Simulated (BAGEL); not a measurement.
# UHF/STO-3G (density fitting with qzvpp-jkfit) run of BH2SO2 (SMILES OB(O)[S])

What is the vertical ionisation energy of BH2SO2 at UHF/STO-3G (density fitting with qzvpp-jkfit)? 

The results are computed with BAGEL 1.2.2.

## Step 1: The molecule

BH2SO2 has 6 atoms, charge 0, and is taken as a doublet. As SMILES, `OB(O)[S]`. The shape is that of a PBE0-D4/def2-TZVP optimisation. This is one conformer, not always the lowest.

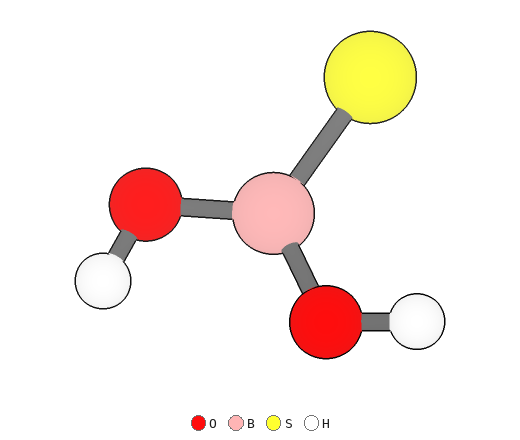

The structure, seen from a chosen angle (oxygen red, boron pink, sulfur yellow, hydrogen white).

## Step 2: A single-point energy at UHF/STO-3G (density fitting with qzvpp-jkfit)

hf.json

```json
{ "bagel": [

{
  "title": "molecule",
  "basis": "sto-3g",
  "df_basis": "qzvpp-jkfit",
  "angstrom": true,
  "geometry": [
    { "atom": "O", "xyz": [    0.166800,    1.048300,   -0.381600 ] },
    { "atom": "B", "xyz": [   -0.131800,   -0.234300,   -0.021200 ] },
    { "atom": "O", "xyz": [    0.605100,   -0.858600,    0.929400 ] },
    { "atom": "S", "xyz": [   -1.507300,   -1.149900,   -0.785000 ] },
    { "atom": "H", "xyz": [   -0.396500,    1.425800,   -1.059600 ] },
    { "atom": "H", "xyz": [    1.306000,   -0.295400,    1.271800 ] }
  ]
},
{ "title": "uhf", "nopen": 1 },
{ "title": "print", "file": "orbitals.molden", "orbitals": true }

]}
```

Started as:

```sh
BAGEL_NUM_THREADS=1 BAGEL hf.json > hf.out
```

The log of the run:

```text
* using 1 threads per process

  ===============================================================
  ===============================================================

  *** Geometry ***

  { "atom" : "O", "xyz" : [      0.315206,      1.981000,     -0.721119 ] },
  { "atom" : "B", "xyz" : [     -0.249066,     -0.442763,     -0.040062 ] },
  { "atom" : "O", "xyz" : [      1.143473,     -1.622519,      1.756311 ] },
  { "atom" : "S", "xyz" : [     -2.848384,     -2.172996,     -1.483435 ] },
  { "atom" : "H", "xyz" : [     -0.749276,      2.694372,     -2.002354 ] },
  { "atom" : "H", "xyz" : [      2.467982,     -0.558225,      2.403354 ] },

  Number of auxiliary basis functions:      393

  Since a DF basis is specified, we compute 2- and 3-index integrals:
    o Being stored without compression. Storage requirement is 0.002 GB

  Number of basis functions:       26
  Number of electrons      :       39

    * METHOD: MOLECULE                             0.10

  *** Open-shell HF ***

  === Nuclear Repulsion ===
   137.8935315826

      * DIIS with orbital gradients will be used.

  === UHF iteration (sto-3g) ===
      0       -566.41725619          0.03940226           0.02
      1       -566.49606652          0.01112699           0.02
      2       -566.50194096          0.00308479           0.02
      3       -566.50244571          0.00056222           0.02
      4       -566.50250305          0.00009780           0.02
      5       -566.50251152          0.00005116           0.02
      6       -566.50251386          0.00002771           0.02
      7       -566.50251449          0.00001371           0.02
      8       -566.50251457          0.00000185           0.02
      9       -566.50251458          0.00000045           0.02
     10       -566.50251459          0.00000016           0.02
     11       -566.50251459          0.00000006           0.02
     12       -566.50251459          0.00000002           0.02
     13       -566.50251459          0.00000001           0.02
    * SCF iteration converged.

    * S^2 (UHF) is 0.7531

    * Permanent dipole moment:
           (   -0.107517,    -0.562352,     0.178514) a.u.

    * METHOD: UHF                                  0.36

    * METHOD: PRINT                                0.00

  ===============================================================
```

Wall time 0.58 s (1 thread of Arm Neoverse V1, shared host); peak memory 0.082 GiB.

## Step 3: The singlet cation

calc.json

```json
{ "bagel": [

{
  "title": "molecule",
  "basis": "sto-3g",
  "df_basis": "qzvpp-jkfit",
  "angstrom": true,
  "geometry": [
    { "atom": "O", "xyz": [       0.166800,       1.048300,      -0.381600 ] },
    { "atom": "B", "xyz": [      -0.131800,      -0.234300,      -0.021200 ] },
    { "atom": "O", "xyz": [       0.605100,      -0.858600,       0.929400 ] },
    { "atom": "S", "xyz": [      -1.507300,      -1.149900,      -0.785000 ] },
    { "atom": "H", "xyz": [      -0.396500,       1.425800,      -1.059600 ] },
    { "atom": "H", "xyz": [       1.306000,      -0.295400,       1.271800 ] }
  ]
},

{ "title": "hf", "charge": 1 },

{ "title": "print", "file": "orbitals.molden", "orbitals": true }

]}
```

Started as:

```sh
BAGEL_NUM_THREADS=1 BAGEL calc.json > calc.out
```

The log of the run:

```text
* using 1 threads per process

  ===============================================================
  ===============================================================

  *** Geometry ***

  { "atom" : "O", "xyz" : [      0.315206,      1.981000,     -0.721119 ] },
  { "atom" : "B", "xyz" : [     -0.249066,     -0.442763,     -0.040062 ] },
  { "atom" : "O", "xyz" : [      1.143473,     -1.622519,      1.756311 ] },
  { "atom" : "S", "xyz" : [     -2.848384,     -2.172996,     -1.483435 ] },
  { "atom" : "H", "xyz" : [     -0.749276,      2.694372,     -2.002354 ] },
  { "atom" : "H", "xyz" : [      2.467982,     -0.558225,      2.403354 ] },

  Number of auxiliary basis functions:      393

  Since a DF basis is specified, we compute 2- and 3-index integrals:
    o Being stored without compression. Storage requirement is 0.002 GB

  Number of basis functions:       26
  Number of electrons      :       39

    * METHOD: MOLECULE                             0.10

  *** RHF ***

  === Nuclear Repulsion ===
   137.8935315826

      * DIIS with orbital gradients will be used.

  === RHF iteration (sto-3g) ===
      0       -566.10671108          0.02121842           0.01
      1       -566.19327661          0.00769145           0.01
      2       -566.20329471          0.00119534           0.01
      3       -566.20376396          0.00025430           0.01
      4       -566.20378736          0.00010308           0.01
      5       -566.20379255          0.00002877           0.01
      6       -566.20379315          0.00001593           0.01
      7       -566.20379340          0.00000966           0.01
      8       -566.20379353          0.00000404           0.01
      9       -566.20379355          0.00000155           0.01
     10       -566.20379355          0.00000045           0.01
     11       -566.20379355          0.00000019           0.01
     12       -566.20379355          0.00000006           0.01
     13       -566.20379355          0.00000003           0.01
     14       -566.20379355          0.00000002           0.01
     15       -566.20379355          0.00000002           0.01
     16       -566.20379355          0.00000002           0.01
     17       -566.20379355          0.00000001           0.01
     18       -566.20379355          0.00000001           0.01
     19       -566.20379355          0.00000001           0.01
     20       -566.20379355          0.00000001           0.01
     21       -566.20379355          0.00000001           0.01
    * SCF iteration converged.

    * Permanent dipole moment:
           (    0.968288,     0.128066,     0.788398) a.u.

    * METHOD: HF                                   0.29

    * METHOD: PRINT                                0.00

  ===============================================================
```

Run time: 0.52 s. Hardware: 1 thread of Arm Neoverse V1, shared host; peak memory 0.082 GiB.

## Step 4: What came out

Level: UHF/STO-3G (density fitting with qzvpp-jkfit).

```
                                          quantity          value
                      doublet BH2SO2: total energy  -566.50251 Eh
                     doublet BH2SO2: dipole moment         1.52 D
                              doublet BH2SO2: ⟨S²⟩          0.753
                      singlet cation: total energy  -566.20379 Eh
                       singlet cation: HOMO energy      -16.61 eV
                       singlet cation: LUMO energy       -7.23 eV
                     singlet cation: HOMO–LUMO gap        9.38 eV
vertical ionisation energy (to the singlet cation)       8.129 eV
```

The vertical ionisation energy comes to 8.13 eV (187 kcal/mol). Only the singlet of the ionised species was computed; a triplet could lie lower. In a minimal basis such a difference can be off by several eV, whatever the method.
